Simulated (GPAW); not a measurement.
# Core-hole calculation of the Ti K edge in TiPd (Pm-3m), part 2 of 3

What does one-electron theory with a core hole give for the Ti K edge of TiPd (Pm-3m)?

GPAW 26.7.0; X-ray absorption from dipole matrix elements to empty bands, plane-wave PAW LDA.

So far. Step 2 (Ground state of the crystal): The mesh shows no gap, so the system is treated as a metal and the core electron is put at the Fermi level (neutral cell). Step 3 (Spectrum without a core hole, Ti atom 2): Main maxima below 30 eV (height): 0.6 eV (0.86), 4.1 eV (0.78), 9.1 eV (1.18), 13.2 eV (1.34), 16.7 eV (1.67) and 24.1 eV (0.97). A K edge sees empty p states. The weak features of the first eV are p character mixed into the empty d bands; the main 4p edge lies above them.

## (5) Spectrum with XCH, Ti atom 2

The holes are 7.1 Å apart. In GPAW the data set carries the hole's charge, so charge=0 means a charged cell and charge=-1 a neutral one. The excited electron is kept in the cell, where it fills the lowest empty states and screens the hole. After the field has converged, empty bands are computed with the density fixed and the dipole matrix elements are summed.

Contents of xas.py:

```python
import numpy as np
from ase import Atoms
from ase.parallel import parprint, paropen
from gpaw import GPAW, PW, FermiDirac, Mixer, MixerDif, setup_paths
from gpaw.test import gen
setup_paths.insert(0, '.')
gen('Ti', name='fch1s', xcname='LDA', corehole=(1, 0, 1), write_xml=True)
from gpaw.mpi import world
world.barrier()

atoms = Atoms('Pd9Ti9',
    cell=[[0, -6.36, 3.18],
     [3.18, 0, 6.36],
     [-6.36, 3.18, 0]],
    scaled_positions=[[0, 0, 0],
     [0.11111111, 0.44444444, 0.22222222],
     [0.33333333, 0.33333333, 0.66666667],
     [0.55555556, 0.22222222, 0.11111111],
     [0.22222222, 0.88888889, 0.44444444],
     [0.77777778, 0.11111111, 0.55555556],
     [0.44444444, 0.77777778, 0.88888889],
     [0.66666667, 0.66666667, 0.33333333],
     [0.88888889, 0.55555556, 0.77777778],
     [0.72222222, 0.38888889, 0.94444444],
     [0.83333333, 0.83333333, 0.16666667],
     [0.05555556, 0.72222222, 0.61111111],
     [0.27777778, 0.61111111, 0.05555556],
     [0.94444444, 0.27777778, 0.38888889],
     [0.5, 0.5, 0.5],
     [0.16666667, 0.16666667, 0.83333333],
     [0.38888889, 0.05555556, 0.27777778],
     [0.61111111, 0.94444444, 0.72222222]],
    pbc=True)
atoms.calc = calc = GPAW(legacy_gpaw=True, mode=PW(430), xc='LDA', setups={9: 'fch1s'},
    kpts={'size': (4, 4, 4), 'gamma': True}, occupations=FermiDirac(0.1),
    charge=-1, mixer=Mixer(0.1, 5, 50), maxiter=150,
    convergence={'density': 0.0001}, txt='scf.txt')
energy = atoms.get_potential_energy() + calc.get_reference_energy()
ef = calc.get_fermi_level()
out = dict(energy=energy, fermi=ef, forces=atoms.get_forces().tolist())
parprint(f'all-electron energy {energy:.4f} eV, Fermi level {ef:.4f} eV')
ev = np.array([[calc.get_eigenvalues(k, s) for k in range(len(calc.get_ibz_k_points()))] for s in range(calc.get_number_of_spins())])
out['homo'], out['lumo'], out['counts'] = ev[ev < ef].max(), ev[ev > ef].min(), sorted(set((ev < ef).sum((0, 2)).tolist()))
out['filled'] = (ev[:, 0] < ef).sum(1).tolist()

from ase.units import Ha
from gpaw.xas import dipole_matrix_elements
nb = int(calc.get_number_of_electrons() / 2) + 265
top, nb = nb, nb + 8 + nb // 12
nscf = calc.fixed_density(kpts={'size': (4, 4, 4), 'gamma': True}, nbands=nb,
    convergence={'bands': top, 'eigenstates': 1e-5}, maxiter=60, txt='nscf.txt')
cell = atoms.cell.array
ops = [cell.T @ U.T @ np.linalg.inv(cell.T) for U in nscf.wfs.kd.symmetry.op_scc]
E = np.arange(-6, 34, 0.1)
fwhm = np.interp(E, [4, 25], [0.94, 3.5])
Y, X, zero, highest = 0, 0, 1e9, 1e9
for spin in range(nscf.get_number_of_spins()):
    wfs = nscf.wfs
    A = dipole_matrix_elements(wfs.setups[9])
    eps = np.zeros((wfs.kd.nibzkpts, nb))
    d = np.zeros((3, A.shape[1], wfs.kd.nibzkpts, nb), complex)
    for kpt in wfs.kpt_u:
        if kpt.s == spin and 9 in kpt.P_ani:
            eps[kpt.k] = kpt.eps_n * Ha
            d[:, :, kpt.k] = (kpt.weight * wfs.nspins / 2) ** 0.5 * np.inner(A, kpt.P_ani[9])
    world.sum(eps)
    world.sum(d)
    T = np.einsum('amkn,bmkn->abkn', d, d.conj()).real
    T = sum(np.einsum('ai,ijkn,bj->abkn', R, T, R) for R in ops) / len(ops)
    empty = eps > ef
    zero, highest = min(zero, eps[empty].min()), min(highest, eps[:, top - 1].min())
    lines = [(eps, T, empty)] if spin == 0 else lines + [(eps, T, empty)]
for eps, T, empty in lines:
    f = np.einsum('aakn->akn', T).reshape(3, -1)
    x = eps.ravel() - zero
    w = np.interp(x, E, fwhm) / 2.35482
    g = np.exp(-0.5 * ((E[:, None] - x) / w) ** 2) / (w * (2 * np.pi) ** 0.5)
    Y = Y + (f * empty.ravel()) @ g.T
    X = X + (f * ~empty.ravel()) @ g.T
out.update(E=E.round(2).tolist(), xas=Y.tolist(), xes=X.tolist(), zero=zero, valid=highest - zero, nk=len(eps), nb=nb)
for i in range(0, len(E), 10):
    parprint(f'{E[i]:7.2f}', *(f'{v:10.3e}' for v in Y[:, i]))
import json
with paropen('out.json', 'w') as f:
    json.dump(out, f)
```

Launch:

```sh
> OMP_NUM_THREADS=1 mpirun -n 4 gpaw python xas.py
```

Numbers of over 12 decimals in the logs are rounded to 6 here.

The program printed:

```text
Input parameters:
  charge: -1
  convergence: {density: 0.0001}
  kpts: {gamma: True,
         size: (4, 4, 4)}
  maxiter: 150
  mixer: {backend: pulay,
          beta: 0.1,
          method: separate,
          nmaxold: 5,
          weight: 50}
  mode: {ecut: 430.0,
         name: pw}
  occupations: {fixmagmom: False,
                name: fermi-dirac,
                width: 0.1}
  setups: {9: fch1s}

Initialize ...

[... PAW data sets ...]

Reference energy: -1437465.905070  # eV

Spin-paired calculation

[... convergence settings ...]
Symmetries present (total): 1
  [... symmetry matrices ...]

64 k-points: 4 x 4 x 4 Monkhorst-Pack grid + [1/8,1/8,1/8]
36 k-points in the irreducible part of the Brillouin zone
       k-points in crystal coordinates                weights
   0:     0.00000000    0.00000000    0.00000000          1/64
   1:     0.00000000    0.00000000    0.25000000          2/64
   2:     0.00000000    0.00000000    0.50000000          1/64
   3:     0.00000000    0.25000000   -0.25000000          2/64
   4:     0.00000000    0.25000000    0.00000000          2/64
   5:     0.00000000    0.25000000    0.25000000          2/64
   6:     0.00000000    0.25000000    0.50000000          2/64
   7:     0.00000000    0.50000000    0.00000000          1/64
   8:     0.00000000    0.50000000    0.25000000          2/64
   9:     0.00000000    0.50000000    0.50000000          1/64
          ...
  35:     0.50000000    0.50000000    0.50000000          1/64

Wave functions: Plane wave expansion
  Cutoff energy: 430.000 eV
  Number of coefficients (min, max): 5791, 5922
  Pulay-stress correction: 0.000000 eV/Ang^3 (de/decut=0.000000)
  Using FFTW library
  Wavefunction extrapolation:
    Improved wavefunction reuse through dual PAW basis

Occupation numbers: Fermi-Dirac:
  width: 0.1000  # eV

Eigensolver
   Davidson(niter=2)

Densities:
  Coarse grid: 35*35*35 grid
  Fine grid: 70*70*70 grid
  Total Charge: 0.000000

Density mixing:
  Method: separate
  Backend: pulay
  Linear mixing parameter: 0.1
  old densities: 5
  Width of damping distribution: 1.1
  Damping of long wavelength oscillations: 50

[... Hamiltonian set-up ...]
Number of atoms: 18
Number of atomic orbitals: 225
Number of bands in calculation: 156
Number of valence electrons: 253
Bands to converge: occupied

... initialized

Initializing position-dependent things.

Density initialized from atomic densities
Creating initial wave functions:
  156 bands from LCAO basis set

                 Ti
              Pd     PTi
            Pd    TPd

         Ti      Ti     Ti
              PTi    Pd
           TPd     Pd
                 Ti

                     Pd

Atomic positions and initial magnetic moments

Positions:
   0 Pd     0.000000    0.000000    0.000000    ( 0.0000,  0.0000,  0.0000)
   1 Pd     0.000000   -0.000000    3.180000    ( 0.0000,  0.0000,  0.0000)
   2 Pd    -3.180000    0.000000    3.180000    ( 0.0000,  0.0000,  0.0000)
   3 Pd     0.000000   -3.180000    3.180000    ( 0.0000,  0.0000,  0.0000)
   4 Pd     0.000000   -0.000000    6.360000    ( 0.0000,  0.0000,  0.0000)
   5 Pd    -3.180000   -3.180000    3.180000    ( 0.0000,  0.0000,  0.0000)
   6 Pd    -3.180000    0.000000    6.360000    ( 0.0000,  0.0000,  0.0000)
[...]
15 Ti    -4.770000    1.590000    1.590000    ( 0.0000,  0.0000,  0.0000)
  16 Ti    -1.590000   -1.590000    1.590000    ( 0.0000,  0.0000,  0.0000)
  17 Ti    -1.590000   -1.590000    7.950000    ( 0.0000,  0.0000,  0.0000)

Unit cell:
           periodic     x           y           z      points  spacing
  1. axis:    yes    0.000000   -6.360000    3.180000    35     0.1784
  2. axis:    yes    3.180000    0.000000    6.360000    35     0.1784
  3. axis:    yes   -6.360000    3.180000    0.000000    35     0.1784

  Lengths:   7.110696   7.110696   7.110696
  Angles:  113.578178 113.578178  66.421822

Effective grid spacing dv^(1/3) = 0.1890

iter:   1  -231.441090
iter:   2  -145.942051   +0.35  -0.97
iter:   3  -144.886547   -0.15  -1.29
iter:   4  -141.180904   -0.67  -1.34
iter:   5  -135.210877   -1.00  -1.53
iter:   6  -135.101290   -0.97  -1.72
iter:   7  -135.024203   -1.55  -1.73
iter:   8  -134.335550   -1.76  -1.89
iter:   9  -134.782324   -1.96  -1.93
iter:  10  -134.010832   -2.32  -1.86
iter:  11  -133.967512   -3.06  -2.31
iter:  12  -133.875566   -2.34  -2.40
iter:  13  -133.874051c  -3.18  -2.87
iter:  14  -133.875879c  -3.76  -3.02
iter:  15  -133.879118c  -3.92  -3.11
iter:  16  -133.878175c  -4.41  -3.15
iter:  17  -133.879034c  -4.73  -3.19
iter:  18  -133.877727c  -3.76  -3.22
iter:  19  -133.875381c  -4.49  -3.09
iter:  20  -133.875259c  -5.44  -3.45
iter:  21  -133.875536c  -5.59  -3.83
iter:  22  -133.875485c  -6.01  -3.88
iter:  23  -133.875463c  -6.18  -3.98
iter:  24  -133.875336c  -6.04  -4.09c
iter:  25  -133.875292c  -6.69  -4.37c
iter:  26  -133.875272c  -6.85  -4.56c
iter:  27  -133.875253c  -7.18  -4.67c
iter:  28  -133.875255c  -7.43c -4.80c

Converged after 28 iterations.

Dipole moment: (0.312639, -0.048138, -0.044950) |e|*Ang

Energy contributions relative to reference atoms: (reference = -1437465.905070)

Kinetic:        -24.881029
Potential:      -31.701005
External:        +0.000000
XC:             -75.434827
Entropy (-ST):   -1.021684
Local:           -1.347552
SIC:             +0.000000
--------------------------
Free energy:   -134.386097
Extrapolated:  -133.875255

Showing only first 2 kpts
 Kpt  Band  Eigenvalues  Occupancy
  0   124      8.97198    1.75175
  0   125      9.03876    1.56700
  0   126      9.03876    1.56699
  0   127      9.17841    0.94490

  1   124      9.00063    1.68248
  1   125      9.03980    1.56343
  1   126      9.10044    1.32272
[...]
Fermi level: 9.16737

No gap
No difference between direct/indirect transitions

Forces in eV/Ang:
  0 Pd   -0.01259   -0.01316   -0.01191
  1 Pd   -0.01308   -0.01201    0.01283
  2 Pd    0.01296    0.01164   -0.01254
  3 Pd   -0.01522    0.01557   -0.01536
  4 Pd   -0.00022   -0.00028   -0.00006
  5 Pd    0.01170   -0.01245   -0.01305
  6 Pd    0.01279    0.01300    0.01167
[...]
15 Ti   -0.02856    0.20628    0.02396
 16 Ti    0.00396   -0.00410    0.00402
 17 Ti   -0.02391   -0.02848    0.20631
Scalar-relativistic atomic LDA calculation for Ti (Titanium, Z=22)
Core hole in 1s state (1s occupation: 1.0)
600 radial gridpoints.
|------------------------------------------------|
|------------------------------------------------|
[... the atom generator's iteration count ...]

Energy contributions:
-------------------------
Kinetic:     +672.671614
XC:           -34.028348
Potential:  -1307.172598
-------------------------
Total:       -668.529332

state      eigenvalue         ekin         rmax
-----------------------------------------------
1s^1.0 :  -187.828620   240.500426        0.045
2s^2.0 :   -22.002726    43.832967        0.262
2p^6.0 :   -18.989232    43.629197        0.209
3s^2.0 :    -2.983269     9.467322        0.829
3p^6.0 :    -2.108060     8.391345        0.840
3d^2.0 :    -0.666650     5.344221        0.850
4s^2.0 :    -0.460559     1.379460        2.509
4p^0.0 :    -0.300118     0.992184        2.957
-----------------------------------------------
(units: Bohr and Hartree)

Generating PAW setup
Kinetic energy of the core from tauc = 593.006444694578
Cutoffs:
rc(s)=2.400
rc(p)=2.000
rc(d)=2.000
rc(vbar)=1.800
rc(comp)=2.300
rc(nct)=2.400

Kinetic energy of the core states: 589.941539
Charge: 1.0
Core electrons: 9.0
Valence electrons: 12.0
Pseudo-core charge: 0.000000
Shape function alpha=1.890
Pseudo-electron charge 5.350237
state    eigenvalue         norm
--------------------------------
3s(2) :    -2.983269     0.223229
4s(2) :    -0.460559     1.020774
3p(6) :    -2.108060     0.336604
4p(0) :    -0.300118     0.967107
3d(2) :    -0.666650     0.421304
*d    :     0.333350
--------------------------------

Diagonalizing with gridspacing h=0.050

state   all-electron     PAW
-------------------------------
3s:      -2.983269    -2.983558
3p:      -2.108060    -2.108705
3d:      -0.666650    -0.667242
*f:                   -0.026873
-------------------------------
all-electron energy -1437599.7803 eV, Fermi level 9.1674 eV
[...]
31.00  4.348e-07  4.348e-07  4.348e-07
  32.00  4.383e-07  4.383e-07  4.383e-07
  33.00  4.415e-07  4.415e-07  4.415e-07
```

Elapsed: 31 min, on 4 MPI ranks of Arm Neoverse V1, shared host; peak memory 1.2 GiB; 2.1 h of CPU time.

The Ti K spectrum, Ti atom 2, excited-electron core hole (neutral cell) (energy from the lowest empty level; intensity scaled to a mean of 1 over the first 20 eV):

```csv
E (eV),intensity
-2.0,0.00
-0.5,0.08
1.0,0.58
2.5,0.32
4.0,0.70
5.5,0.63
7.0,0.55
8.5,1.10
10.0,1.24
11.5,1.27
13.0,1.38
14.5,1.33
16.0,1.61
17.5,1.44
19.0,0.93
20.5,0.76
22.0,0.86
23.5,0.97
25.0,0.93
26.5,0.78
28.0,0.74
29.5,0.84
31.0,0.90
```

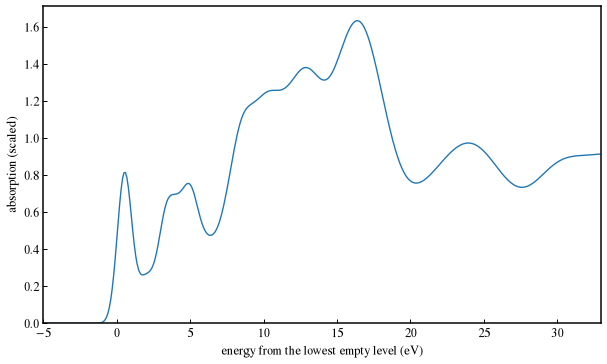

The Ti K edge, Ti atom 2, excited-electron core hole (neutral cell): main maxima at 12.9, 16.4 and 23.9 eV.

Main maxima below 30 eV (height): 0.6 eV (0.81), 4.9 eV (0.76), 12.9 eV (1.38), 16.4 eV (1.63) and 23.9 eV (0.97). 

The total-energy difference is 4970.20 eV. One term is added: -22.68 eV, since the hole is spin-paired here and a spin-polarised one costs that much less in the free atom (computed apart). The photon energy is then 4947.52 eV. The tabulated edge of the element is 4966 eV. The functional leaves an error in such absolute values: in the free atom LDA prices this hole 13.2 eV below PBE (computed apart), and PBE is itself good to a few eV.

## (6) Reference energy of the cell

The cell and mesh change for the next run, so it gets a reference energy of its own.

Contents of scf.py:

```python
import numpy as np
from ase import Atoms
from ase.parallel import parprint, paropen
from gpaw import GPAW, PW, FermiDirac, Mixer, MixerDif, setup_paths
from gpaw.test import gen
setup_paths.insert(0, '.')
gen('Ti', name='nch1s', xcname='LDA', corehole=(1, 0, 0), write_xml=True)
from gpaw.mpi import world
world.barrier()

atoms = Atoms('PdTi',
    cell=[[3.18, 0, 0],
     [0, 3.18, 0],
     [0, 0, 3.18]],
    scaled_positions=[[0, 0, 0],
     [0.5, 0.5, 0.5]],
    pbc=True)
atoms.calc = calc = GPAW(legacy_gpaw=True, mode=PW(430), xc='LDA', setups={1: 'nch1s'},
    kpts={'size': (8, 8, 8), 'gamma': True}, occupations=FermiDirac(0.1),
    charge=0, mixer=Mixer(0.1, 5, 50), maxiter=150,
    convergence={'density': 0.0001}, txt='scf.txt')
energy = atoms.get_potential_energy() + calc.get_reference_energy()
ef = calc.get_fermi_level()
out = dict(energy=energy, fermi=ef, forces=atoms.get_forces().tolist())
parprint(f'all-electron energy {energy:.4f} eV, Fermi level {ef:.4f} eV')
ev = np.array([[calc.get_eigenvalues(k, s) for k in range(len(calc.get_ibz_k_points()))] for s in range(calc.get_number_of_spins())])
out['homo'], out['lumo'], out['counts'] = ev[ev < ef].max(), ev[ev > ef].min(), sorted(set((ev < ef).sum((0, 2)).tolist()))
out['filled'] = (ev[:, 0] < ef).sum(1).tolist()
import json
with paropen('out.json', 'w') as f:
    json.dump(out, f)
```

Launch:

```sh
> OMP_NUM_THREADS=1 mpirun -n 4 gpaw python scf.py
```

The program printed:

```text
Input parameters:
  convergence: {density: 0.0001}
  kpts: {gamma: True,
         size: (8, 8, 8)}
  maxiter: 150
  mixer: {backend: pulay,
          beta: 0.1,
          method: separate,
          nmaxold: 5,
          weight: 50}
  mode: {ecut: 430.0,
         name: pw}
  occupations: {fixmagmom: False,
                name: fermi-dirac,
                width: 0.1}
  setups: {1: nch1s}

Initialize ...

[...]
4s(2) :    -0.168799     0.990650
3p(6) :    -1.425558     0.436626
4p(0) :    -0.056429     0.981035
3d(2) :    -0.164024     0.588737
*d    :     0.835976
--------------------------------

Diagonalizing with gridspacing h=0.050

state   all-electron     PAW
-------------------------------
3s:      -2.287902    -2.288205
3p:      -1.425558    -1.426242
3d:      -0.164024    -0.164519
*f:                    0.065395
-------------------------------
all-electron energy -160285.5484 eV, Fermi level 9.2531 eV
[key lines of the parts left out:]
Converged after 18 iterations.
Dipole moment: (-0.000000, -0.000000, -0.000000) |e|*Ang
Free energy:    -13.576317
Fermi level: 9.25314
```

It took 6.3 s on 4 MPI ranks; peak memory 0.16 GiB.

(Continued in part 3 of 3.)

[Banner, clock and machine lines of the logs are left out without a mark of their own.]

[Logs are printed without paths, hosts, clocks, repeated set-up lines and the standing remarks that a program may print on its own settings, such as how far it seeks lower states.]

[Hosts, paths, dates, database ids (printed as entryN), source tags and the programs' standing remarks are cut or masked in the printed files.]

[Lists of maxima count a maximum above −3 eV only where it reaches 4 % of the highest in the window and stands out from its surroundings by 2 % of it (1.5 % where it reaches 55 %); shoulders and weaker maxima are passed over, and of the rest the first, up to two pre-edge ones and the few strongest are named.]
